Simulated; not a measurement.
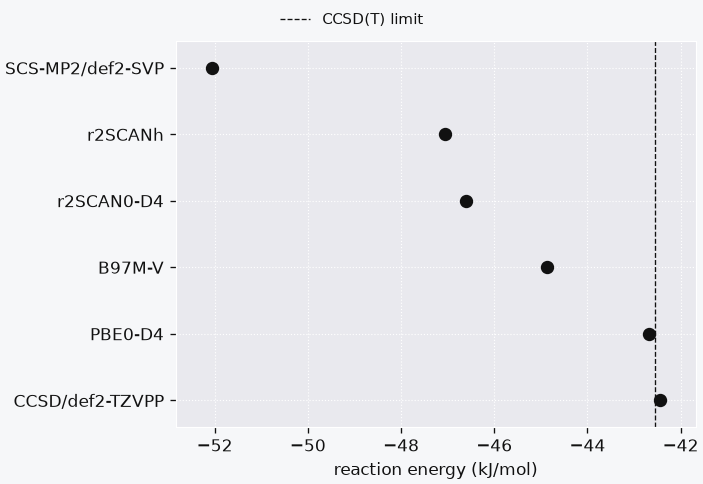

Electronic reaction energy of CH₅AlS ([CH3][AlH][SH]) + CH₄OS (OCS) → C₂H₇AlOS ([CH3][AlH][O]CS) + H₂S (S) (SMILES in brackets) at several levels (functionals in def2-TZVPP unless a basis is named), isolated molecules at PBE0-D4 triple-zeta geometries, minima by their frequencies, no zero-point or thermal terms. The line is frozen-core CCSD(T) at the basis limit (MP2 extrapolated from triple and quadruple zeta, plus CCSD(T) less MP2 in a smaller set). No dispersion term is added to r2SCANh. The distance of SCS-MP2/def2-SVP and CCSD/def2-TZVPP to the limit includes basis error.

What do zero-point energy and temperature add?

Answer. Zero-point change −8.8 kJ/mol; at 298.15 K and 1 bar the CCSD(T) limit plus thermal terms gives an enthalpy of reaction of −50.4 and a free energy of −41.7 kJ/mol (harmonic PBE0-D4 modes, ideal gas).

Give the values.

Answer.
| level | kJ/mol | less CCSD(T) limit |
| --- | --- | --- |
| SCS-MP2/def2-SVP | −52.1 | −9.5 |
| r2SCANh | −47.1 | −4.5 |
| r2SCAN0-D4 | −46.6 | −4.1 |
| B97M-V | −44.9 | −2.3 |
| PBE0-D4 | −42.7 | −0.1 |
| CCSD/def2-TZVPP | −42.4 | 0.1 |
| CCSD(T) limit | −42.5 | 0.0 |

Known limits of this run: one conformer of each flexible molecule.
